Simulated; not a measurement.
CH4AlO: nudged elastic band

The run: nudged elastic band of CH4AlO, multiplicity 2, SMILES [CH3][Al][OH]. Method and program: UKS PBE/def2-SVP.

One setting was made poor on purpose. It belongs to a series of runs on one base structure; here: band between the two ends. Figures and captions count atoms from 1; the log counts them from 0 in places.

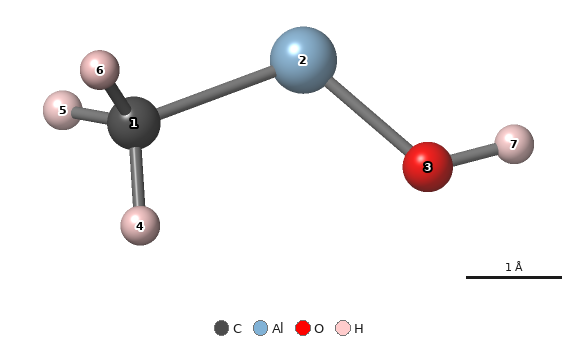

The input geometry (ball-and-stick view, seen at a tilt; atoms are numbered from 1 in the order of the input). Sticks mark near contacts. Bond lengths as drawn: Al–C 1.98 Å, Al–O 1.74 Å, C–H 1.11 Å and H–O 0.97 Å.

**Input file**
```yaml
crystal:
  periodic: [false, false, false]
  atoms:
    - { symbol: C, position_ang: [-0.898182, 0.57569, -0.357401] }
    - { symbol: Al, position_ang: [0.932032, 0.330264, 0.367898] }
    - { symbol: O, position_ang: [1.458407, -1.314445, 0.536489] }
    - { symbol: H, position_ang: [-1.309102, -0.406958, -0.670272] }
    - { symbol: H, position_ang: [-0.896402, 1.26469, -1.227167] }
    - { symbol: H, position_ang: [-1.562955, 1.014397, 0.416396] }
    - { symbol: H, position_ang: [2.337501, -1.531638, 0.888357] }
magnetization:
  spin_polarized: true
  initial_magnetization: 1
basis:
  gaussian: { orbitals: def2-SVP }
hamiltonian:
  xc: pbe
neb:
  order_check: false
  images: 9
  f_tol: 0.03
  max_iterations: 43
  initial_path: linear
  final_atoms:
    - { symbol: C, position_ang: [-0.89939096, 0.5198809, -0.43291432] }
    - { symbol: Al, position_ang: [0.90576496, -0.3014998, -0.47568041] }
    - { symbol: O, position_ang: [1.47460545, -0.93737019, 1.03400213] }
    - { symbol: H, position_ang: [-1.61821547, -0.10938684, -0.99959709] }
    - { symbol: H, position_ang: [-0.89690174, 1.52701456, -0.89845915] }
    - { symbol: H, position_ang: [-1.24610232, 0.60260772, 0.61835255] }
    - { symbol: H, position_ang: [2.34153907, -1.36924634, 1.1085963] }
```

Hardware: 1 thread of Arm Neoverse V2, 24 GiB of memory available, shared host.

Command:
```bash
dft run input.yaml --threads 1 --pin off --max-ram 2048MiB --backend cpu --events-out ev --progress --plain --runs-dir out
```

**Output**
```
Engine: dft, aarch64-unknown-linux-gnu
Functional definition: PBE
  parameter kappa = 0.804
  parameter beta = 0.06672455060314922
  exchange = pbe_x(kappa = kappa, mu = beta*pi^2/3)
  correlation = pbe_c(beta = beta)
726 factors; their error is unknown
mean field evaluation 1: about -9720.3829 eV, gradient 5.7e1 eV
mean field evaluation 2: about -9625.3701 eV, gradient 1.3e2 eV
mean field evaluation 4: about -9733.8242 eV, gradient 1.2e1 eV
mean field evaluation 8: about -9734.5794 eV, gradient 1.2e-1 eV
mean field evaluation 16: about -9734.5479 eV, gradient 7.0e-5 eV
mean field -9734.54794030 eV, -357.7380384923 hartree, gradient 1.3e-5 eV, S^2 0.751693; 0 other end points of the search recorded, 0 dependent functions left out
the calculation of the forces begins
reference -9734.54797842 eV, -357.7380398934 hartree; 16, 15 occupied and 50, 51 virtual orbitals, 726 factors
726 factors; their error is unknown
mean field evaluation 32: about -9734.5479 eV, gradient 9.1e-4 eV
mean field -9734.54790092 eV, -357.7380370453 hartree, gradient 6.7e-5 eV, S^2 0.751691; 0 other end points of the search recorded, 0 dependent functions left out
[... from here on the field's lines of each further geometry are left out, up to the last ...]
NEB iter   1: max|band force component| = 6.077e0 eV/Å  barrier→ = 0.9219 eV  barrier← = 0.9218 eV  Δτ_max = 0.0800 Å  (296 SCF iters)
NEB iter   2: max|band force component| = 3.101e0 eV/Å  barrier→ = 0.3147 eV  barrier← = 0.3146 eV  Δτ_max = 0.1179 Å  (264 SCF iters)
NEB iter   3: max|band force component| = 1.028e0 eV/Å  barrier→ = 0.0650 eV  barrier← = 0.0650 eV  Δτ_max = 0.0580 Å  (263 SCF iters)
NEB iter   4: max|band force component| = 3.501e-1 eV/Å  barrier→ = 0.0292 eV  barrier← = 0.0292 eV  CI = image 5  Δτ_max = 0.0225 Å  (265 SCF iters)
NEB iter   5: max|band force component| = 1.823e-1 eV/Å  barrier→ = 0.0220 eV  barrier← = 0.0219 eV  CI = image 5  Δτ_max = 0.0436 Å  (267 SCF iters)
NEB iter   6: max|band force component| = 1.509e-1 eV/Å  barrier→ = 0.0104 eV  barrier← = 0.0103 eV  CI = image 5  Δτ_max = 0.0750 Å  (261 SCF iters)
NEB iter   7: max|band force component| = 1.026e-1 eV/Å  barrier→ = 0.0036 eV  barrier← = 0.0036 eV  CI = image 5  Δτ_max = 0.0265 Å  (259 SCF iters)
NEB iter   8: max|band force component| = 5.363e-2 eV/Å  barrier→ = 0.0039 eV  barrier← = 0.0038 eV  CI = image 5  Δτ_max = 0.0110 Å  (261 SCF iters)
the calculation of the forces begins
reference -9734.54755862 eV, -357.7380244661 hartree; 16, 15 occupied and 50, 51 virtual orbitals, 726 factors
726 factors; their error is unknown
mean field -9734.54496915 eV, -357.7379293046 hartree, gradient 2.1e-5 eV, S^2 0.751719; 1 other end points of the search recorded, 0 dependent functions left out
the calculation of the forces begins
reference -9734.54500763 eV, -357.7379307187 hartree; 16, 15 occupied and 50, 51 virtual orbitals, 726 factors
NEB iter   9: max|band force component| = 9.270e-3 eV/Å  barrier→ = 0.0030 eV  barrier← = 0.0029 eV  CI = image 5  Δτ_max = 0.0000 Å  (509 SCF iters)
```

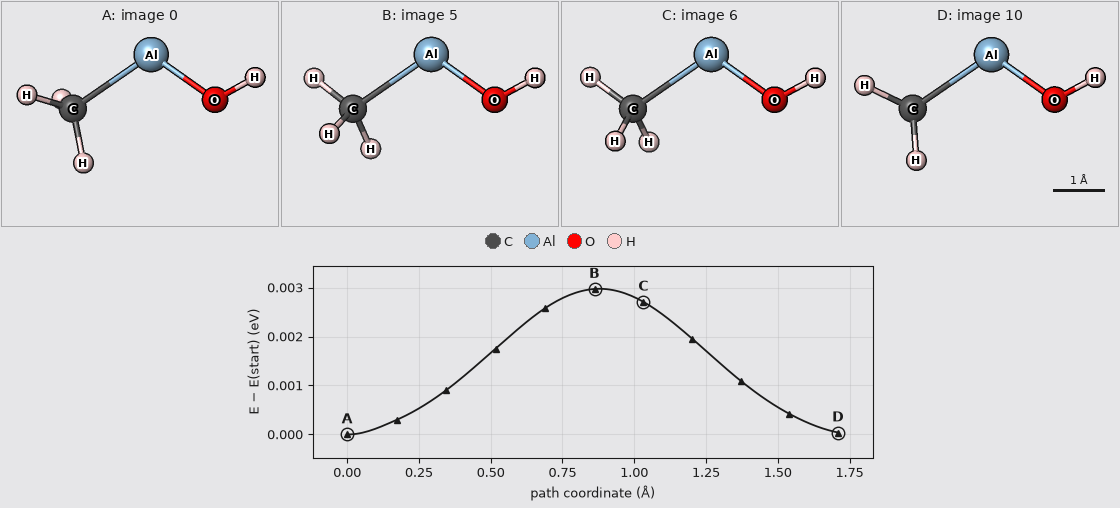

Images of the last band (counted from 0; ball-and-stick, seen at a tilt) above the energy along the path; the line is a cubic interpolation that uses the forces. The highest image is number 5, 0.003 eV above the start and 0.003 eV above the end (the climbing image); start and end have the same energy. The path is 1.71 Å long. The band converged in 9 iterations.

```
Total energy: -9734.54500763 eV, -357.7379307187 hartree
Atom 0 at    -0.874458     0.428035    -0.572264 Å, force    -0.001353     0.001384    -0.002817 eV/Å
Atom 1 at     1.042534     0.207964    -0.111723 Å, force     0.000558    -0.005775     0.007652 eV/Å
Atom 2 at     1.373801    -0.947702     1.138743 Å, force    -0.001263     0.004850    -0.004127 eV/Å
Atom 3 at    -1.289664    -0.554399    -0.883583 Å, force    -0.000644    -0.000698     0.001499 eV/Å
Atom 4 at    -1.041211     1.159779    -1.386664 Å, force     0.002304     0.000603    -0.000492 eV/Å
Atom 5 at    -1.429092     0.765566     0.329439 Å, force     0.000246    -0.001323     0.000672 eV/Å
Atom 6 at     2.279390    -1.127244     1.440351 Å, force     0.000152     0.000958    -0.002387 eV/Å
Dipole moment:     0.148216     0.042073    -0.024866 e Å
this run last wrote the band of iteration 9 to [file]
```

**The last band as extended XYZ (Å, eV, eV/Å)**
```
7
Properties=species:S:1:pos:R:3:forces:R:3 image=0 energy=-9734.54794
C    -0.8982    0.5757   -0.3574   -0.0010   0.0065   0.0033
Al    0.9320    0.3303    0.3679   -0.0004  -0.0125  -0.0011
O     1.4584   -1.3144    0.5365    0.0006   0.0142  -0.0013
H    -1.3091   -0.4070   -0.6703   -0.0005   0.0004   0.0000
H    -0.8964    1.2647   -1.2272    0.0011  -0.0048   0.0052
H    -1.5630    1.0144    0.4164    0.0039  -0.0029  -0.0058
H     2.3375   -1.5316    0.8884   -0.0036  -0.0009  -0.0002
7
Properties=species:S:1:pos:R:3:forces:R:3 image=1 energy=-9734.54764
C    -0.8936    0.5515   -0.4063    0.0002  -0.0005   0.0011
Al    0.9597    0.3493    0.2714    0.0008   0.0009   0.0012
O     1.4439   -1.2706    0.6579   -0.0013   0.0005  -0.0022
H    -1.2860   -0.4391   -0.7181   -0.0014   0.0000   0.0003
H    -0.9456    1.2537   -1.2628    0.0027  -0.0013  -0.0011
H    -1.5437    0.9542    0.3993   -0.0011  -0.0001   0.0007
H     2.3265   -1.4670    1.0129    0.0001   0.0006   0.0000
7
Properties=species:S:1:pos:R:3:forces:R:3 image=2 energy=-9734.54704
C    -0.8889    0.5239   -0.4528    0.0010  -0.0002   0.0019
Al    0.9859    0.3482    0.1708   -0.0009  -0.0084   0.0052
O     1.4263   -1.2146    0.7817    0.0008   0.0074  -0.0048
H    -1.2745   -0.4699   -0.7632    0.0025   0.0007   0.0002
H    -0.9855    1.2363   -1.2962   -0.0014  -0.0013  -0.0026
H    -1.5175    0.8988    0.3832   -0.0012   0.0027   0.0002
H     2.3155   -1.3908    1.1308   -0.0009  -0.0010  -0.0001
7
Properties=species:S:1:pos:R:3:forces:R:3 image=3 energy=-9734.54619
C    -0.8837    0.4942   -0.4964   -0.0001   0.0022   0.0013
Al    1.0098    0.3255    0.0699   -0.0013  -0.0079   0.0061
O     1.4069   -1.1419    0.9057    0.0019   0.0052  -0.0062
H    -1.2709   -0.5000   -0.8046    0.0025   0.0005   0.0005
H    -1.0170    1.2136   -1.3282   -0.0010  -0.0022  -0.0017
H    -1.4869    0.8492    0.3669   -0.0016   0.0027  -0.0006
H     2.3031   -1.3086    1.2410   -0.0004  -0.0005   0.0007
7
Properties=species:S:1:pos:R:3:forces:R:3 image=4 energy=-9734.54536
C    -0.8789    0.4623   -0.5365   -0.0017   0.0033  -0.0002
Al    1.0292    0.2786   -0.0261    0.0009  -0.0023   0.0024
O     1.3892   -1.0521    1.0265   -0.0002  -0.0009  -0.0035
H    -1.2765   -0.5281   -0.8444    0.0008  -0.0018   0.0027
H    -1.0370    1.1874   -1.3586    0.0036  -0.0006  -0.0007
H    -1.4559    0.8054    0.3492   -0.0028   0.0000  -0.0001
H     2.2913   -1.2215    1.3442   -0.0005   0.0024  -0.0007
7
Properties=species:S:1:pos:R:3:forces:R:3 image=5 energy=-9734.54497
C    -0.8745    0.4280   -0.5723   -0.0014   0.0014  -0.0028
Al    1.0425    0.2080   -0.1117    0.0006  -0.0058   0.0077
O     1.3738   -0.9477    1.1387   -0.0013   0.0049  -0.0041
H    -1.2897   -0.5544   -0.8836   -0.0006  -0.0007   0.0015
H    -1.0412    1.1598   -1.3867    0.0023   0.0006  -0.0005
H    -1.4291    0.7656    0.3294    0.0002  -0.0013   0.0007
H     2.2794   -1.1272    1.4404    0.0002   0.0010  -0.0024
7
Properties=species:S:1:pos:R:3:forces:R:3 image=6 energy=-9734.54523
C    -0.8701    0.3906   -0.6055   -0.0017   0.0027  -0.0018
Al    1.0478    0.1211   -0.1767   -0.0003  -0.0043   0.0025
O     1.3624   -0.8298    1.2394    0.0002   0.0028  -0.0010
H    -1.3085   -0.5794   -0.9247   -0.0007  -0.0005   0.0000
H    -1.0311    1.1310   -1.4133    0.0026   0.0007   0.0002
H    -1.4072    0.7278    0.3066    0.0000  -0.0024   0.0014
H     2.2679   -1.0293    1.5284   -0.0002   0.0010  -0.0012
7
Properties=species:S:1:pos:R:3:forces:R:3 image=7 energy=-9734.54598
C    -0.8662    0.3502   -0.6357    0.0000  -0.0010  -0.0009
Al    1.0453    0.0224   -0.2196   -0.0003  -0.0055   0.0039
O     1.3549   -0.7055    1.3242    0.0012   0.0050  -0.0035
H    -1.3305   -0.6026   -0.9701   -0.0001   0.0006  -0.0018
H    -1.0061    1.1023   -1.4369   -0.0005   0.0015   0.0020
H    -1.3930    0.6890    0.2814    0.0003  -0.0004  -0.0002
H     2.2569   -0.9236    1.6111   -0.0005  -0.0003   0.0004
7
Properties=species:S:1:pos:R:3:forces:R:3 image=8 energy=-9734.54685
C    -0.8623    0.3063   -0.6633    0.0006  -0.0019   0.0003
Al    1.0367   -0.0804   -0.2402   -0.0007  -0.0055   0.0072
O     1.3504   -0.5779    1.3918    0.0002   0.0044  -0.0056
H    -1.3519   -0.6249   -1.0211    0.0001  -0.0006  -0.0027
H    -0.9697    1.0735   -1.4556   -0.0016   0.0028   0.0011
H    -1.3872    0.6471    0.2538    0.0017   0.0005  -0.0002
H     2.2452   -0.8116    1.6889   -0.0003   0.0002  -0.0001
7
Properties=species:S:1:pos:R:3:forces:R:3 image=9 energy=-9734.54752
C    -0.8579    0.2593   -0.6883   -0.0004  -0.0015  -0.0017
Al    1.0231   -0.1820   -0.2394   -0.0029  -0.0023   0.0013
O     1.3463   -0.4508    1.4433    0.0012   0.0008   0.0009
H    -1.3690   -0.6470   -1.0776    0.0008  -0.0001  -0.0019
H    -0.9242    1.0447   -1.4679   -0.0010   0.0017   0.0012
H    -1.3893    0.6004    0.2249    0.0016   0.0008   0.0003
H     2.2323   -0.6927    1.7593    0.0008   0.0006   0.0000
7
Properties=species:S:1:pos:R:3:forces:R:3 image=10 energy=-9734.54790
C    -0.8525    0.2055   -0.7129   -0.0032  -0.0053  -0.0165
Al    1.0056   -0.2792   -0.2153   -0.0072   0.0009  -0.0074
O     1.3391   -0.3171    1.4860    0.0069  -0.0016   0.0078
H    -1.3761   -0.6771   -1.1379    0.0051   0.0088   0.0048
H    -0.8701    1.0067   -1.4802    0.0004  -0.0053   0.0087
H    -1.4019    0.5489    0.1885   -0.0005   0.0013   0.0011
H     2.2172   -0.5557    1.8260   -0.0015   0.0012   0.0016
```

**Key numbers**

| quantity | value |
| --- | --- |
| outcome | converged |
| highest image above the start | 0.003 eV |
| highest image above the end | 0.003 eV |
| wall time | 2.7 min |
| peak memory | 0.23 GiB |

**Notes**

A deliberately poor setting: straight start. Whether the highest image is a saddle point, and of what order, was not checked.
